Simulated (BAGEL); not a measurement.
**C2H4AlCl (SMILES C=[CH][AlH][Cl]), step by step**

Aim: a single-point energy (HF/6-31G*), then the energy (NEVPT2(2,2)/6-31G*) of C2H4AlCl. 

The calculation is run with BAGEL 1.2.2.

2 further runs of the same task are left out: 2 set aside as unsound or not needed.

**1. The structure to begin with**

C2H4AlCl: 8 atoms, total charge 0, spin state singlet. SMILES: `C=[CH][AlH][Cl]`. One bond was lengthened or shortened from a relaxed shape.

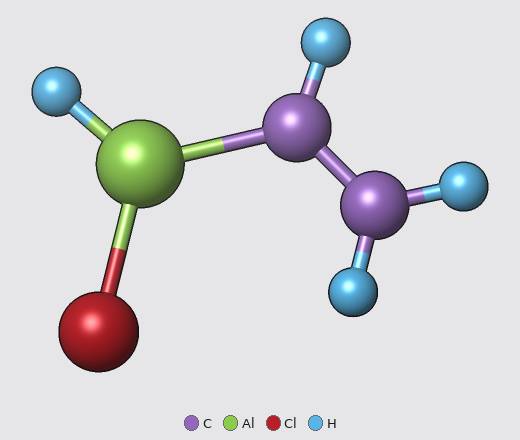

Viewed from a chosen angle; carbon purple, aluminium green, chlorine red, hydrogen blue.

**2. A single-point energy at HF/6-31G(d) (density fitting with svp-jkfit, spherical functions) (run 1)**

hf.json

```json
{ "bagel": [

{
  "title": "molecule",
  "basis": "6-31gs.json",
  "df_basis": "svp-jkfit",
  "geometry": [
    { "atom": "C", "xyz": [ -0.42376730,  2.16260258, -0.38030360 ] },
    { "atom": "C", "xyz": [  1.11843819,  0.60376750,  0.86861639 ] },
    { "atom": "Al", "xyz": [  0.78584639, -3.01732570,  0.60859008 ] },
    { "atom": "Cl", "xyz": [ -2.13151280, -4.37566084, -1.72635552 ] },
    { "atom": "H", "xyz": [ -1.92742238,  1.45678987, -1.59048421 ] },
    { "atom": "H", "xyz": [ -0.26559723,  4.20955392, -0.25936113 ] },
    { "atom": "H", "xyz": [  2.57579497,  1.46756131,  2.04119145 ] },
    { "atom": "H", "xyz": [  2.24461669, -4.72393737,  1.77936612 ] }
  ]
},
{
  "title": "hf"
},
{
  "title": "print",
  "file": "orbitals.molden",
  "orbitals": "true"
}

]}
```

The basis set 6-31G* is read from a file made from the Basis Set Exchange's data (not shown).

The run is started by

```console
$ BAGEL_NUM_THREADS=1 BAGEL hf.json > hf.out
```

The log of the run:

```text
* using 1 threads per process

  ===============================================================
  ===============================================================

  *** Geometry ***

  { "atom" : "C", "xyz" : [     -0.423767,      2.162603,     -0.380304 ] },
  { "atom" : "C", "xyz" : [      1.118438,      0.603768,      0.868616 ] },
  { "atom" : "Al", "xyz" : [      0.785846,     -3.017326,      0.608590 ] },
  { "atom" : "Cl", "xyz" : [     -2.131513,     -4.375661,     -1.726356 ] },
  { "atom" : "H", "xyz" : [     -1.927422,      1.456790,     -1.590484 ] },
  { "atom" : "H", "xyz" : [     -0.265597,      4.209554,     -0.259361 ] },
  { "atom" : "H", "xyz" : [      2.575795,      1.467561,      2.041191 ] },
  { "atom" : "H", "xyz" : [      2.244617,     -4.723937,      1.779366 ] },

  Number of auxiliary basis functions:      478

  Since a DF basis is specified, we compute 2- and 3-index integrals:
    o Being stored without compression. Storage requirement is 0.020 GB

  Number of basis functions:       72
  Number of electrons      :       46

    * METHOD: MOLECULE                             0.26

  *** RHF ***

  === Nuclear Repulsion ===
   174.0358779609

      * DIIS with orbital gradients will be used.

  === RHF iteration (6-31gs.json) ===
      0       -779.37919022          0.01363989           0.05
      1       -779.46339415          0.00500669           0.05
      2       -779.47444191          0.00126881           0.06
      3       -779.47528465          0.00019894           0.05
      4       -779.47530825          0.00006806           0.05
      5       -779.47531083          0.00001471           0.05
      6       -779.47531102          0.00000599           0.05
      7       -779.47531105          0.00000181           0.05
      8       -779.47531106          0.00000050           0.05
      9       -779.47531106          0.00000018           0.05
     10       -779.47531106          0.00000006           0.05
     11       -779.47531106          0.00000002           0.05
     12       -779.47531106          0.00000001           0.05
    * SCF iteration converged.

    * Permanent dipole moment:
           (   -0.566952,    -0.558684,    -0.452657) a.u.

    * METHOD: HF                                   0.82

    * METHOD: PRINT                                0.01

  ===============================================================
```

It took 1.4 s on 1 thread of Intel Xeon Platinum 8488C (Sapphire Rapids), shared host; peak memory 0.15 GiB.

**3. A single-point energy at NEVPT2(2,2)/6-31G(d) (density fitting with svp-jkfit, spherical functions) (run 2)**

calc.json

```json
{ "bagel" : [

{
  "title" : "molecule",
  "basis" : "6-31gs.json",
  "df_basis" : "svp-jkfit",
  "angstrom" : false,
  "geometry" : [
    { "atom" : "C", "xyz" : [ -0.42376730,  2.16260258, -0.38030360 ] },
    { "atom" : "C", "xyz" : [  1.11843819,  0.60376750,  0.86861639 ] },
    { "atom" : "Al", "xyz" : [  0.78584639, -3.01732570,  0.60859008 ] },
    { "atom" : "Cl", "xyz" : [ -2.13151280, -4.37566084, -1.72635552 ] },
    { "atom" : "H", "xyz" : [ -1.92742238,  1.45678987, -1.59048421 ] },
    { "atom" : "H", "xyz" : [ -0.26559723,  4.20955392, -0.25936113 ] },
    { "atom" : "H", "xyz" : [  2.57579497,  1.46756131,  2.04119145 ] },
    { "atom" : "H", "xyz" : [  2.24461669, -4.72393737,  1.77936612 ] }
  ]
},
{ "title" : "hf" },
{
  "title" : "nevpt2",
  "nstate" : 1,
  "nact" : 2,
  "nclosed" : 22,
  "nspin" : 0,
  "active" : [17, 28],
  "maxiter" : 200,
  "natocc" : true,
  "ncore" : 12
},
{ "title" : "print", "file" : "orbitals.molden", "orbitals" : true }

]}
```

The basis set 6-31G* is read from a file made from the Basis Set Exchange's data (not shown).

The run is started by

```console
$ BAGEL_NUM_THREADS=1 BAGEL calc.json > calc.out
```

The log of the run:

```text
* using 1 threads per process

  ===============================================================
  ===============================================================

  *** Geometry ***

  { "atom" : "C", "xyz" : [     -0.423767,      2.162603,     -0.380304 ] },
  { "atom" : "C", "xyz" : [      1.118438,      0.603768,      0.868616 ] },
  { "atom" : "Al", "xyz" : [      0.785846,     -3.017326,      0.608590 ] },
  { "atom" : "Cl", "xyz" : [     -2.131513,     -4.375661,     -1.726356 ] },
  { "atom" : "H", "xyz" : [     -1.927422,      1.456790,     -1.590484 ] },
  { "atom" : "H", "xyz" : [     -0.265597,      4.209554,     -0.259361 ] },
  { "atom" : "H", "xyz" : [      2.575795,      1.467561,      2.041191 ] },
  { "atom" : "H", "xyz" : [      2.244617,     -4.723937,      1.779366 ] },

  Number of auxiliary basis functions:      478

  Since a DF basis is specified, we compute 2- and 3-index integrals:
    o Being stored without compression. Storage requirement is 0.020 GB

  Number of basis functions:       72
  Number of electrons      :       46

    * METHOD: MOLECULE                             0.22

  *** RHF ***

  === Nuclear Repulsion ===
   174.0358779609

      * DIIS with orbital gradients will be used.

  === RHF iteration (6-31gs.json) ===
      0       -779.37919022          0.01363989           0.05
      1       -779.46339415          0.00500669           0.05
      2       -779.47444191          0.00126881           0.05
      3       -779.47528465          0.00019894           0.05
      4       -779.47530825          0.00006806           0.05
      5       -779.47531083          0.00001471           0.05
      6       -779.47531102          0.00000599           0.05
      7       -779.47531105          0.00000181           0.05
      8       -779.47531106          0.00000050           0.05
      9       -779.47531106          0.00000018           0.05
     10       -779.47531106          0.00000006           0.05
     11       -779.47531106          0.00000002           0.05
     12       -779.47531106          0.00000001           0.05
    * SCF iteration converged.

    * Permanent dipole moment:
           (   -0.566952,    -0.558684,    -0.452657) a.u.

    * METHOD: HF                                   0.83

    * freezing 12 orbitals
  ---------------------------
      CASSCF calculation
  ---------------------------

    ==== Active orbitals : =====
         Orbital 17
         Orbital 28
    ============================

    * nstate   :      1
    * nclosed  :     22
    * nact     :      2
    * nvirt    :     48
  === CASSCF iteration (6-31gs.json) ===

    * Using the second-order algorithm

      0  0      -779.47535312     1.47e-05      0.02

      1  0      -779.47553580     5.31e-05      0.20

      2  0      -779.47784925     4.17e-04      0.21

      3  0      -779.48593907     8.10e-04      0.27

      4  0      -779.48709066     1.18e-04      0.29

      5  0      -779.48711653     5.52e-05      0.29

      6  0      -779.48711800     2.12e-05      0.30

      7  0      -779.48711814     7.25e-06      0.31

      8  0      -779.48711815     2.38e-06      0.32

      9  0      -779.48711815     7.71e-07      0.31

     10  0      -779.48711815     2.49e-07      0.29

     11  0      -779.48711815     8.00e-08      0.28

     12  0      -779.48711815     2.57e-08      0.26

     13  0      -779.48711815     8.27e-09      0.25

    * Second-order optimization converged. *

     guess   0:   closed 1.                   open ..

  === FCI iteration ===

      0  0      -779.47517314     7.14e-02      0.00
      1  0      -779.48709817     2.20e-03      0.00
      2  0 *    -779.48711815     4.28e-16      0.00

     * ci vector, state   0, <S^2> = 0.0000
       2.     0.9965157765
       .2    -0.0834044792

  === DF-NEVPT2 calculation ===

    * 3-index integral transformation done
    * assembly done

      NEVPT2 correlation energy:   -0.4090047393      0.09

          (+0)     -0.3903178206
          (+0)'    -0.0007508727
          (+1)     -0.0046414517
          (+1)'    -0.0000000000
          (+2)     -0.0000642938
          (-1)     -0.0084341495
          (-1)'     0.0000000000
          (-2)     -0.0047961512

      NEVPT2 total energy:       -779.8961228938

    * METHOD: NEVPT2                               3.92

    * METHOD: PRINT                                0.01

  ===============================================================
```

Run time: 5.4 s. Hardware: 1 thread of Intel Xeon Platinum 8488C (Sapphire Rapids), shared host; peak memory 0.15 GiB.

**4. What came out**

```
                               quantity          value
         run 1, HF/6-31G*: total energy  -779.47531 Eh
        run 1, HF/6-31G*: dipole moment         2.33 D
          run 1, HF/6-31G*: HOMO energy      -10.39 eV
          run 1, HF/6-31G*: LUMO energy        1.43 eV
        run 1, HF/6-31G*: HOMO–LUMO gap       11.82 eV
run 2, NEVPT2(2,2)/6-31G*: total energy  -779.89612 Eh
```
